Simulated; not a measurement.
**CH$_{3}$AlO: density, localisation and related maps**

```xyz
6

Al   -0.1294   -0.2401   -0.7861
C     0.2039    0.3824    1.2439
O     0.3789    0.7029    2.3017
H     1.3999   -0.5793   -1.0807
H    -0.7244    1.1564   -1.2719
H    -1.1289   -1.4224   -0.4069
```

Geometry: PBE0-D4/def2-TZVP.

Level of theory: RKS PBE0-D4/def2-TZVP.

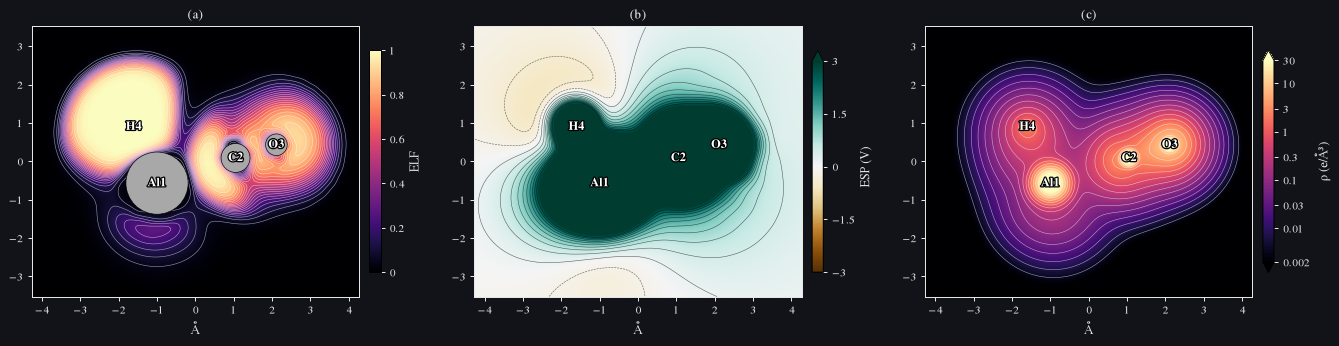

Figure 1. (a) electron localisation function; (b) electrostatic potential; (c) total electron density on the plane of atoms C2, Al1 and H4. Grey discs cover the atomic cores in the ELF map.

> Describe what can be read from this map.

- Atoms in the plane: Al, C, O and H.
- C–O (1.12 Å): ρ is about 4.4 e/Å³ halfway; the ELF peaks at about 0.85 between the atoms (a short, multiple covalent bond).
- C–Al (2.15 Å): ρ at the midpoint is about 0.4 e/Å³; the ELF peaks at about 1 in the valence shell of C, 0.7 Å from its nucleus, and is about 0.75 at the midpoint.
- Al–H (1.59 Å): ρ is about 0.53 e/Å³ halfway; the ELF climbs to about 1 towards the hydrogen.
- The ELF also peaks beside O3, away from the bonds: lone-pair regions.
- In this plane, outside the dense part of the molecule, the potential is most negative (−0.6 V) near H4.

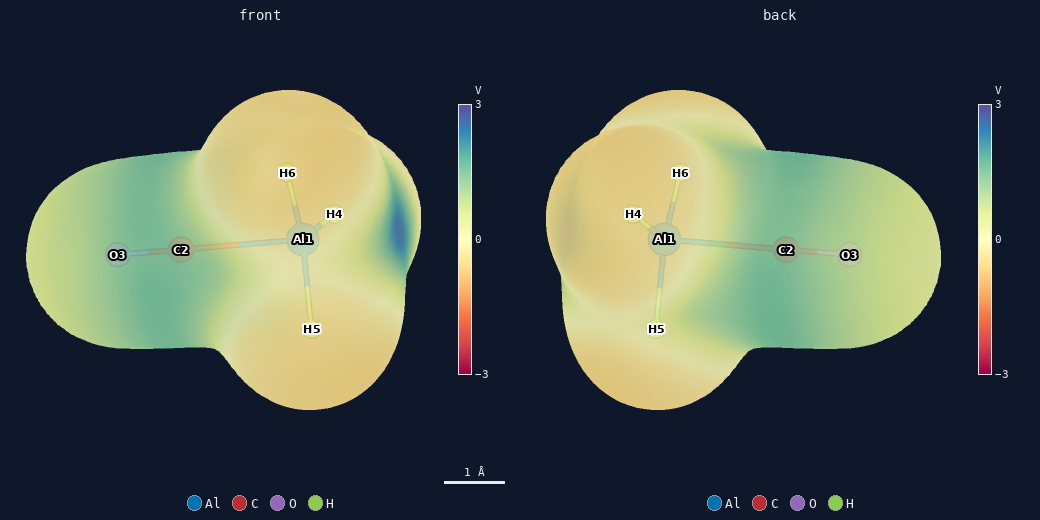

Figure 2. The electrostatic potential painted on the density surface at 0.002 e/bohr³, seen from the front and from behind; the colour scale runs from red (negative) to blue (positive).

> Where is the surface potential most negative and most positive?

The most negative region (about −0.6 V, or −14 kcal/mol for a unit charge) lies over H4, H5 and H6, the most positive (about +2.5 V, or +58 kcal/mol for a unit charge) over Al1.

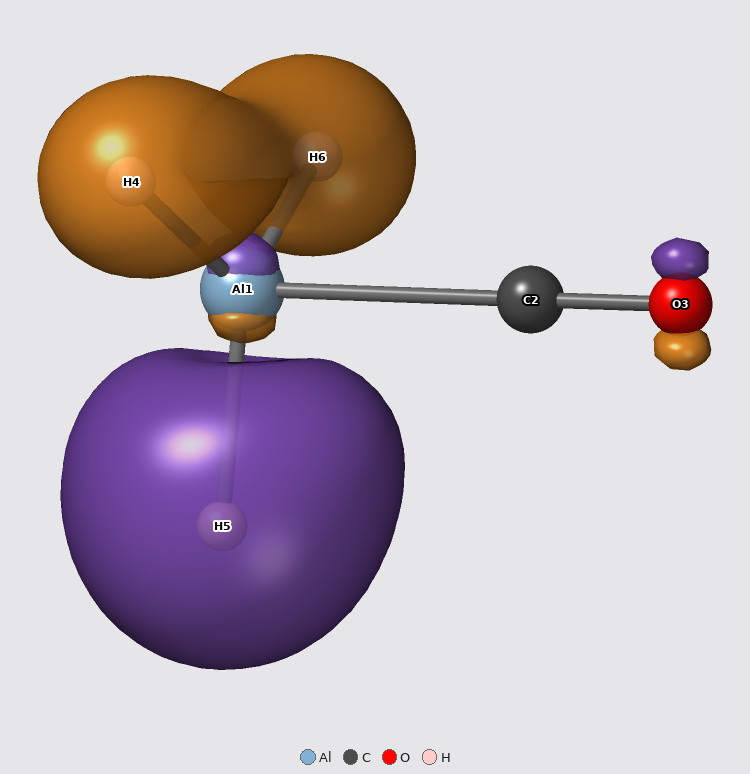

Figure 3. The HOMO at ±0.15 Å⁻³ᐟ² (orange and purple are the two phases), seen at an oblique angle.

> What is the character of this orbital?

It lies mainly on H5 (about 40 %), Al1 (about 35 %), H4 (about 10 %) and H6 (about 10 %). It is one of a degenerate set, so its orientation is arbitrary. Its energy is −8.32 eV.

The PBE0-D4/def2-TZVP single point behind this (6 atoms in its input) took 0.6 s (wall time) on 4 threads of Arm Neoverse V2. Launch command: `dft run in.yaml --threads 4 --pin off --events-out ev --progress --plain --max-ram 3916MiB`. The host was shared with other jobs. The program was a development build.
